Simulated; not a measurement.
# How atoms move in liquid aluminium

76 atoms of aluminium, liquid at about 930 K and 2.38 g/cm³, followed by molecular dynamics with forces from PBE. The plot shows the mean square of the distance that atoms have moved after a given time.

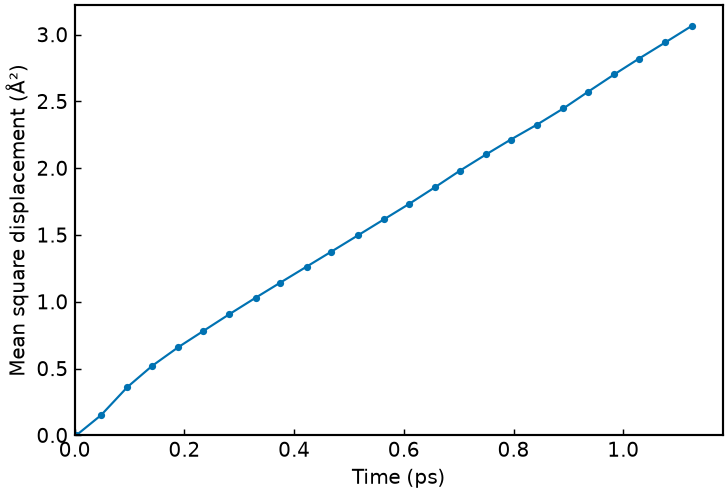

Al reaches 3.1 Å² after 1.1 ps. The slope of the second half, divided by six, gives a diffusion coefficient of about 4 × 10⁻⁵ cm²/s; a run this short in a cell this small gives such values only roughly.

Unless a measurement is named, the values are calculated.

Measured cost: 32 min on 8 threads of Arm Neoverse V2, shared host (dynamics of 1000 steps, PBE, Al, 76 atoms, k-mesh 1×1×1, cutoff 420 eV).
